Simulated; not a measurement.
# Electronic density of states of glassy 70SiO₂-12CaO-18Li₂O (mol %)

Glassy 70SiO₂-12CaO-18Li₂O (mol %). The cell has 95 atoms. It was melted and quenched with a classical force field, then relaxed with the functional used here. Calculated with the revPBE functional (a plane-wave cutoff of 420 eV and the Γ point alone). The curves show what each element contributes.

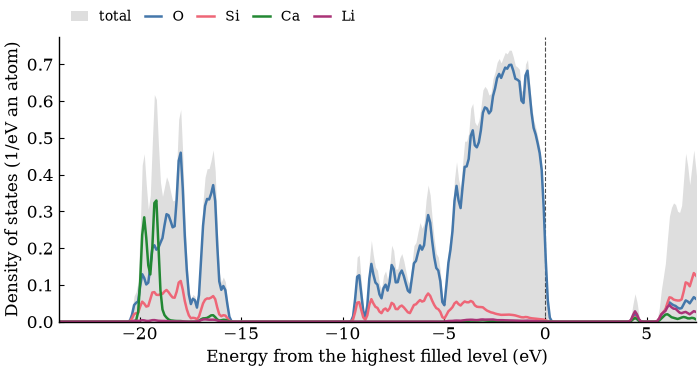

The gap between the highest filled and the lowest empty level is 4.4 eV. Only the Γ point was run; other k-points may narrow this a little. The uppermost 1.5 eV of filled states are almost all O p. Above the gap the curves fall short of the total, since atomic orbitals describe the empty states only in part. The lone peak at 4.4 eV is a single level: the Γ point catches only the bottom of that band, and more k-points would fill the empty stretch above it. revPBE as a rule gives too small a gap. Another cell of the same composition would give somewhat different levels, above all at the edges of the gap, where single levels can stand apart from the rest.

Cost of the run (SCF and DOS, revPBE, Li12Ca4Si23O56, 95 atoms, k-mesh 1×1×1, cutoff 420 eV): 17 s of wall time on 4 threads of Intel Xeon Platinum 8375C at 2.90GHz (Ice Lake), shared host.
